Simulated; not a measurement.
A series of calculations on HF

**1. Relaxation**

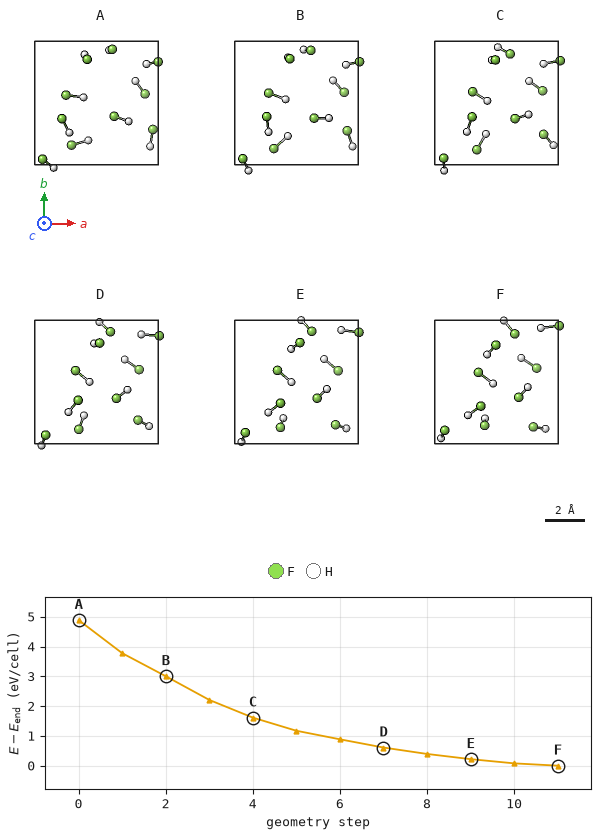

Frames of a relaxation of an amorphous cell of composition HF, marked on the history of the run. The picture is a ball-and-stick view of the cell of the calculation, seen along the c axis.

The cell holds 10 HF. The run prepares the start of a later molecular dynamics calculation, from a guessed geometry.

Level of theory: DFT PBE-D3(BJ), scalar-relativistic, plane waves, PAW. Settings: plane-wave cutoff 420 eV; k-point mesh 1 × 1 × 1; occupations fermi dirac; smearing width 0.02 eV; no spin polarisation; atoms relaxed in a fixed cell; force threshold 0.3 eV/Å; at most 15 steps.

**Describe the path.**

The energy falls by 4.888 eV per cell of the calculation in 11 geometry steps. Largest force component: 1.7 eV/Å at the start, 0.11 eV/Å at the end. The largest move is that of an F atom, 1.41 Å along [−1 −1 0]. By element the largest moves are F 1.41 Å, H 1.12 Å. The cell stays as it was. Some distances before and after: F–H 0.934 → 1.026 Å, F–H 0.934 → 1.001 Å, F–H 0.934 → 0.967 Å. From step 0 to 2: an F atom moves most (0.39 Å), energy −1.884 eV per cell of the calculation. From step 2 to 4: an H atom moves most (0.35 Å), energy −1.390 eV per cell of the calculation. From step 4 to 7: an H atom moves most (0.52 Å), energy −1.005 eV per cell of the calculation. From step 7 to 9: an H atom moves most (0.33 Å), energy −0.390 eV per cell of the calculation. From step 9 to 11: an H atom moves most (0.37 Å), energy −0.219 eV per cell of the calculation.

```tsv
step	E − E(0), meV/atom	largest force component, eV/Å
0	0.00	1.7207
1	-55.53	1.2798
2	-94.21	2.5397
3	-134.02	1.7189
4	-163.73	1.3134
5	-185.79	0.9402
6	-200.14	1.0871
7	-213.96	0.8600
8	-224.72	0.7541
9	-233.45	0.6489
10	-240.51	0.3833
11	-244.39	0.1088
```

Limits of the set-up: the program's low-accuracy preset was used; the periodic images lie only 6.5 Å apart, so the values are limited by the cell's size.

**2. Dynamics**

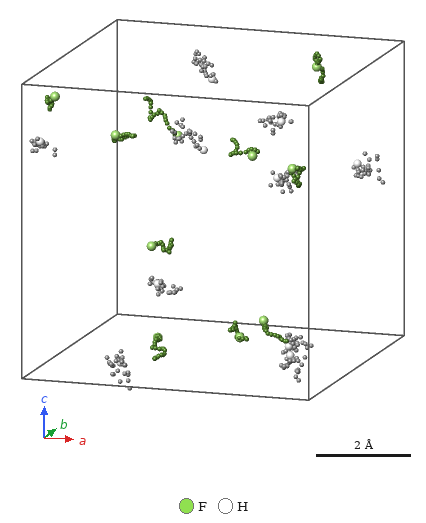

Molecular dynamics of a periodic cell with 10 HF at 1.221 g/cm³, 225 fs long. Dots mark each atom's position at evenly spaced times, in the colour of its element; spheres stand at the starting positions. Seen slightly off an axis in the simulation cell.

All numbers below come from DFT PBE-D3(BJ), scalar-relativistic, plane waves, PAW. Run with plane-wave cutoff 420 eV; k-point mesh 1 × 1 × 1; Fermi-Dirac smearing 0.02 eV; low-accuracy preset; Langevin thermostat (NVT); set temperature 400 K; time step 0.75 fs; friction 0.02 per fs.

Input
```yaml
accuracy: low
crystal:
  lattice:
    - [6.479224, 0.0, 0.0]
    - [0.0, 6.479224, 0.0]
    - [0.0, 0.0, 6.479224]
  atoms:
    - { symbol: F, position: [0.35237767, 0.57722562, 0.72450314] }
    - { symbol: H, position: [0.4719978, 0.48699144, 0.70430683] }
    - { symbol: F, position: [0.67929148, 0.37535164, 0.72361581] }
    - { symbol: H, position: [0.75242458, 0.45752786, 0.82739704] }
    - { symbol: F, position: [0.8247317, 0.61208013, -0.0149708] }
    - { symbol: H, position: [0.69978702, 0.69479317, 0.00914364] }
    - { symbol: F, position: [0.40304317, 0.14727838, 0.44722404] }
    - { symbol: H, position: [0.40567548, 0.20400449, 0.30687784] }
    - { symbol: F, position: [0.37240585, 0.30415611, 1.100453] }
    - { symbol: H, position: [0.26732218, 0.22982534, 1.02479011] }
    - { symbol: F, position: [0.49408079, 0.79913803, 1.00093402] }
    - { symbol: H, position: [0.42329286, 0.72236272, 0.89014672] }
    - { symbol: F, position: [0.0796221, 0.10743756, 0.94061646] }
    - { symbol: H, position: [0.04941991, 0.04333229, 0.79902755] }
    - { symbol: F, position: [0.64749687, 0.8895832, 0.56552673] }
    - { symbol: H, position: [0.55884281, 0.99796655, 0.50407367] }
    - { symbol: F, position: [0.79777267, 0.13535496, 0.22605119] }
    - { symbol: H, position: [0.89592912, 0.12001076, 0.1185175] }
    - { symbol: F, position: [1.00870274, 0.95585476, 0.61854696] }
    - { symbol: H, position: [0.85842899, 0.9375529, 0.58777925] }
basis:
  ecutwfc: 420.0
kpoints:
  mp_grid: { grid: [1, 1, 1] }
hamiltonian:
  xc: pbe
  dispersion: d3bj
scf:
  occupations: { method: fermi_dirac, width: 0.02 }
  lower_state_search: "off"
md:
  timestep: 0.75
  n_steps: 300
  ensemble: nvt_langevin
  temperature: 400.0
  initial_velocities: maxwell_boltzmann
  seed: 931103
  friction: 0.02
```

Run as
```bash
dft run input.yaml --threads 1 --pin off --max-ram 3072MiB --backend cpu --events-out ev --progress --plain --runs-dir out
```

**What do the traces tell about the motion?**

Root-mean-square distances from the starting positions over the second half, with the common drift of all atoms taken out: F 0.59 Å, H 0.45 Å. The heavy atoms stay within a fraction of a molecule's size of their starting places; so short a run doesn't tell a liquid from a solid. Over the second half the temperature averages 383 K (spread ±54 K). The potential energy still changes at the end, so equilibrium isn't shown. The potential energy in the second half lies on average 49.4 meV per atom above the first frame.

Limits of the set-up: the program's low-accuracy preset was used; the periodic images lie only 6.5 Å apart, so the values are limited by the cell's size.

Cost: 7.4 min on 1 thread of Arm Neoverse V1 (shared host), peak memory 0.33 GiB.

**3. Dynamics**

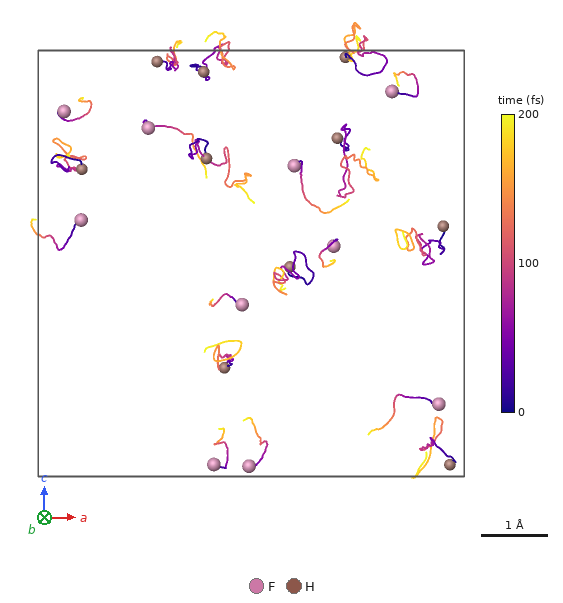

Molecular dynamics of a periodic cell with 10 HF at 1.221 g/cm³, 200 fs long. It starts from the last geometry of an earlier run, with fresh velocities. Lines trace each atom's path, coloured by time; spheres stand at the starting positions. Seen along the b axis in the simulation cell.

These are results of DFT PBE-D3(BJ), scalar-relativistic, plane waves, PAW, not measurements. Run with plane-wave cutoff 420 eV; k-point mesh 1 × 1 × 1; Fermi-Dirac smearing 0.02 eV; low-accuracy preset; Langevin thermostat (NVT); set temperature 400 K; time step 0.5 fs; friction 0.005 per fs.

The input:
```yaml
accuracy: low
crystal:
  lattice:
    - [6.479224, 0.0, 0.0]
    - [0.0, 6.479224, 0.0]
    - [0.0, 0.0, 6.479224]
  atoms:
    - { symbol: F, position: [0.25833148, 0.59498454, 0.81810338] }
    - { symbol: H, position: [0.39474803, 0.55688618, 0.74657611] }
    - { symbol: F, position: [0.60107365, 0.47579086, 0.72970881] }
    - { symbol: H, position: [0.70199825, 0.55829137, 0.79433471] }
    - { symbol: F, position: [0.83035871, 0.71712158, -0.09614864] }
    - { symbol: H, position: [0.72102394, 0.77899889, -0.01584416] }
    - { symbol: F, position: [0.47840275, 0.18349873, 0.40354253] }
    - { symbol: H, position: [0.43700926, 0.19102754, 0.25521557] }
    - { symbol: F, position: [0.41216583, 0.2272967, 1.02820118] }
    - { symbol: H, position: [0.27891441, 0.18628368, 0.97406978] }
    - { symbol: F, position: [0.49472395, 0.82590134, 1.02429475] }
    - { symbol: H, position: [0.38821603, 0.73278508, 0.94986523] }
    - { symbol: F, position: [0.06042486, 0.18685199, 0.85688985] }
    - { symbol: H, position: [0.10228955, 0.11315996, 0.72147609] }
    - { symbol: F, position: [0.69353915, 0.90739282, 0.5408919] }
    - { symbol: H, position: [0.59060411, 1.00923972, 0.49210758] }
    - { symbol: F, position: [0.94033746, 0.0231985, 0.16987414] }
    - { symbol: H, position: [0.96630118, 0.07211697, 0.02778383] }
    - { symbol: F, position: [1.10052151, 0.95521712, 0.60208064] }
    - { symbol: H, position: [0.95070222, 0.94260686, 0.58759757] }
basis:
  ecutwfc: 420.0
kpoints:
  mp_grid: { grid: [1, 1, 1] }
hamiltonian:
  xc: pbe
  dispersion: d3bj
scf:
  occupations: { method: fermi_dirac, width: 0.02 }
  lower_state_search: "off"
md:
  timestep: 0.5
  n_steps: 400
  ensemble: nvt_langevin
  temperature: 400.0
  initial_velocities: maxwell_boltzmann
  seed: 17020
  friction: 0.005
```

Run as
```bash
dft run input.yaml --threads 1 --pin off --max-ram 3072MiB --backend cpu --events-out ev --progress --plain --runs-dir out
```

**Describe the motion.**

Root-mean-square distances from the starting positions over the second half, with the common drift of all atoms taken out: F 0.74 Å, H 0.60 Å. The heavy atoms stay within a fraction of a molecule's size of their starting places; so short a run doesn't tell a liquid from a solid. Over the second half the temperature averages 405 K (spread ±46 K). The potential energy in the second half lies on average 1.7 meV per atom below the first frame.

Limits of the set-up: the program's low-accuracy preset was used; the periodic images lie only 6.5 Å apart, so the values are limited by the cell's size.

Cost: 8.9 min on 1 thread of Arm Neoverse V1, on a shared host, peak memory 0.35 GiB.
